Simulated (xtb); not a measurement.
# One shape, several levels: C4H2 (1,3-butadiyne)

Wanted: a comparison of 3 runs (GFN2-xTB, GFN0-xTB, GFN1-xTB) of C4H2 (1,3-butadiyne). 

The results are computed with xtb 6.7.1.

5 further runs of the same task are left out: 5 set aside as unsound or not needed.

## 1. The molecule

C4H2 has 6 atoms, charge 0, and is taken as a singlet. SMILES: `C#CC#C`. One bond was lengthened or shortened from a relaxed shape.

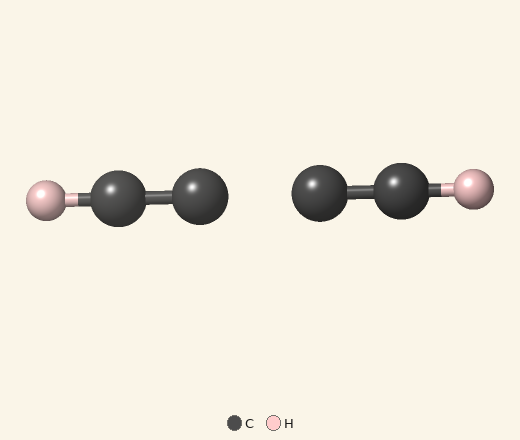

Viewed from a chosen angle; carbon dark grey, hydrogen pink.

## 2. Energy and forces at GFN2-xTB (run 1)

File input.xyz:

```xyz
6

C      1.726976    -1.341271     0.699359
C      0.820806    -0.637611     0.332379
C     -0.513080     0.398350    -0.207780
C     -1.419150     1.102170    -0.574710
H      2.527726    -1.963011     1.023619
H     -2.219770     1.724120    -0.898890
```

Command:

```
$ xtb input.xyz --grad --gfn 2 --json --chrg 0 --uhf 0 -P 1 | tee xtb.out
```

Output:

```text
* xtb version 6.7.1
[...]
          :  # basis functions                  18          :
[...]
          :  # electrons                        18          :
[...]
          :  Hamiltonian                  GFN2-xTB          :
[...]
          :  net charge                          0          :
          :  unpaired electrons                  0          :
[...]
   *** convergence criteria satisfied after 9 iterations ***
[...]
         ::                     SUMMARY                     ::
         :::::::::::::::::::::::::::::::::::::::::::::::::::::
         :: total energy              -9.355691790709 Eh    ::
         :: gradient norm              0.142856986591 Eh/a0 ::
         :: HOMO-LUMO gap              5.931883892642 eV    ::
         ::.................................................::
         :: SCC energy                -9.615518081977 Eh    ::
         :: -> isotropic ES            0.001188064852 Eh    ::
         :: -> anisotropic ES         -0.000649650745 Eh    ::
         :: -> anisotropic XC          0.022532533378 Eh    ::
         :: -> dispersion             -0.002261515561 Eh    ::
         :: repulsion energy           0.259826291268 Eh    ::
         :: add. restraining           0.000000000000 Eh    ::
         :: total charge               0.000000000000 e     ::
         :::::::::::::::::::::::::::::::::::::::::::::::::::::
[...]
         9        2.0000           -0.4153847             -11.3032 (HOMO)
        10                         -0.1973919              -5.3713 (LUMO)
[...]
     #   Z          covCN         q      C6AA      α(0)
     1   6 C        1.908    -0.082    33.360     9.328
     2   6 C        1.849    -0.007    31.324     9.041
     3   6 C        1.849    -0.007    31.324     9.041
     4   6 C        1.908    -0.082    33.360     9.328
     5   1 H        0.927     0.089     1.890     2.150
     6   1 H        0.927     0.089     1.890     2.150
[...]
     #   Z sym  total        # sym  WBO       # sym  WBO       # sym  WBO
 ---------------------------------------------------------------------------
     1   6 C    3.970 --     2 C    2.942     5 H    0.957
     2   6 C    3.949 --     1 C    2.942     3 C    0.955
     3   6 C    3.949 --     4 C    2.942     2 C    0.955
     4   6 C    3.970 --     3 C    2.942     6 H    0.957
     5   1 H    0.991 --     1 C    0.957
     6   1 H    0.991 --     4 C    0.957
 ---------------------------------------------------------------------------
[...]
molecular dipole:
                 x           y           z       tot (Debye)
 q only:        0.000       0.000       0.000
   full:        0.000       0.000       0.000       0.000
molecular quadrupole (traceless):
[...]
          | TOTAL ENERGY               -9.355691790709 Eh   |
          | GRADIENT NORM               0.142856986591 Eh/α |
          | HOMO-LUMO GAP               5.931883892642 eV   |
           -------------------------------------------------
[...]
```

Standard error:

```text
normal termination of xtb
```

Run time: 0.065 s. Hardware: 1 thread of AMD EPYC 7R43 (Zen 3), shared host.

## 3. Energy and gradient at GFN0-xTB (run 2)

File geom.xyz:

```xyz
6
C4H2
C      1.72697600    -1.34127100     0.69935900
C      0.82080600    -0.63761100     0.33237900
C     -0.51308000     0.39835000    -0.20778000
C     -1.41915000     1.10217000    -0.57471000
H      2.52772600    -1.96301100     1.02361900
H     -2.21977000     1.72412000    -0.89889000
```

Command:

```
$ xtb geom.xyz --grad --gfn 0 -c 0 -P 1 > xtb.out 2> xtb.err
```

Output:

```text
* xtb version 6.7.1
[...]
          :  # basis functions                  20          :
[...]
          :  # electrons                        18          :
[...]
 Zeroth order Hamiltonian       ...        0 min,  0.000 sec ( 13.593%)
[...]
         ::                     SUMMARY                     ::
         :::::::::::::::::::::::::::::::::::::::::::::::::::::
         :: total energy              -9.390095029796 Eh    ::
         :: gradient norm              0.100782862228 Eh/a0 ::
         :: HOMO-LUMO gap              4.948515927655 eV    ::
         ::.................................................::
         :: H0 energy                 -9.634112099282 Eh    ::
         :: repulsion energy           0.258109730467 Eh    ::
         :: electrostat energy        -0.013065660268 Eh    ::
         :: -> Gsolv                   0.000000000000 Eh    ::
         ::    -> Gsasa                0.000000000000 Eh    ::
         ::    -> Gshift               0.000000000000 Eh    ::
         :: dispersion energy         -0.001027000712 Eh    ::
         :: short-range corr.          0.000000000000 Eh    ::
         :: add. restraining           0.000000000000 Eh    ::
         :: total charge               0.000000000000 e     ::
         :::::::::::::::::::::::::::::::::::::::::::::::::::::
[...]
         9        2.0000           -0.4485811             -12.2065 (HOMO)
        10                         -0.2667265              -7.2580 (LUMO)
[...]
     #   Z          covCN         q      C6AA      α(0)
     1   6 C        1.908    -0.237    38.806    10.049
     2   6 C        1.849     0.049    30.419     8.899
     3   6 C        1.849     0.049    30.419     8.899
     4   6 C        1.908    -0.237    38.806    10.049
     5   1 H        0.927     0.189     1.158     1.683
     6   1 H        0.927     0.189     1.158     1.683
[...]
     #   Z sym  total        # sym  WBO       # sym  WBO       # sym  WBO
 ---------------------------------------------------------------------------
     1   6 C    3.965 --     2 C    2.929     5 H    0.954
     2   6 C    3.913 --     1 C    2.929     3 C    0.927
     3   6 C    3.913 --     4 C    2.929     2 C    0.927
     4   6 C    3.965 --     3 C    2.929     6 H    0.954
     5   1 H    0.982 --     1 C    0.954
     6   1 H    0.982 --     4 C    0.954
 ---------------------------------------------------------------------------
[...]
          | TOTAL ENERGY               -9.390095029796 Eh   |
          | GRADIENT NORM               0.100782862228 Eh/α |
          | HOMO-LUMO GAP               4.948515927655 eV   |
           -------------------------------------------------
[...]
```

Standard error:

```text
normal termination of xtb
```

It took 0.065 s on 1 thread of AMD EPYC 7R43 (Zen 3), shared host.

## 4. Energy and gradient at GFN1-xTB (run 3)

File coord:

```
$coord angs
     1.7269760    -1.3412710     0.6993590  C
     0.8208060    -0.6376110     0.3323790  C
    -0.5130800     0.3983500    -0.2077800  C
    -1.4191500     1.1021700    -0.5747100  C
     2.5277260    -1.9630110     1.0236190  H
    -2.2197700     1.7241200    -0.8988900  H
$end
```

Command:

```
$ xtb coord --gfn 1 -c 0 --grad > out.txt 2> xtb.err
```

Output:

```text
* xtb version 6.7.1
[...]
          :  # basis functions                  20          :
[...]
          :  # electrons                        18          :
[...]
          :  Hamiltonian                  GFN1-xTB          :
[...]
          :  net charge                          0          :
          :  unpaired electrons                  0          :
[...]
   *** convergence criteria satisfied after 8 iterations ***
[...]
         ::                     SUMMARY                     ::
         :::::::::::::::::::::::::::::::::::::::::::::::::::::
         :: total energy              -9.317850483668 Eh    ::
         :: gradient norm              0.145693184873 Eh/a0 ::
         :: HOMO-LUMO gap              6.110050537427 eV    ::
         ::.................................................::
         :: SCC energy                -9.570186423020 Eh    ::
         :: -> electrostatic           0.000945961879 Eh    ::
         :: repulsion energy           0.253682397144 Eh    ::
         :: dispersion energy         -0.001346457792 Eh    ::
         :: halogen bond corr.         0.000000000000 Eh    ::
         :: add. restraining           0.000000000000 Eh    ::
         :: total charge              -0.000000000000 e     ::
         :::::::::::::::::::::::::::::::::::::::::::::::::::::
[...]
         9        2.0000           -0.4560517             -12.4098 (HOMO)
        10                         -0.2315115              -6.2997 (LUMO)
[...]
     #   Z sym  total        # sym  WBO       # sym  WBO       # sym  WBO
 ---------------------------------------------------------------------------
     1   6 C    3.985 --     2 C    2.948     5 H    0.972
     2   6 C    3.964 --     1 C    2.948     3 C    0.982
     3   6 C    3.964 --     4 C    2.948     2 C    0.982
     4   6 C    3.985 --     3 C    2.948     6 H    0.972
     5   1 H    0.992 --     1 C    0.972
     6   1 H    0.992 --     4 C    0.972
 ---------------------------------------------------------------------------
[...]
          | TOTAL ENERGY               -9.317850483668 Eh   |
          | GRADIENT NORM               0.145693184873 Eh/α |
          | HOMO-LUMO GAP               6.110050537427 eV   |
           -------------------------------------------------
[...]
```

Standard error:

```text
normal termination of xtb
```

It took 0.052 s on 1 thread of AMD EPYC 7R43 (Zen 3), shared host.

## 5. The series

| run | level | energy (Eh) | dipole moment (D) | HOMO energy (eV) | LUMO energy (eV) | wall time |
| --- | --- | --- | --- | --- | --- | --- |
| 1 | GFN2-xTB | -9.355692 | 0.00 | -11.30 | -5.37 | 0.065 s |
| 2 | GFN0-xTB | -9.390095 | 0.00 | -12.21 | -7.26 | 0.065 s |
| 3 | GFN1-xTB | -9.317850 | 0.00 | -12.41 | -6.30 | 0.052 s |

## 6. Results

```
                       quantity         value
            run 3: total energy   -9.31785 Eh
           run 3: dipole moment        0.00 D
             run 3: HOMO energy     -12.41 eV
             run 3: LUMO energy      -6.30 eV
           run 3: HOMO–LUMO gap       6.11 eV
       run 3: dispersion energy  -3.54 kJ/mol
run 3: largest force on an atom    5.229 eV/Å
```

The HOMO–LUMO gap runs from 4.95 eV (GFN0-xTB) to 6.11 eV (GFN1-xTB). Force-field and semi-empirical energies have zeros of their own, so their totals don't compare. All runs together took 0.18 s, the longest 0.065 s.
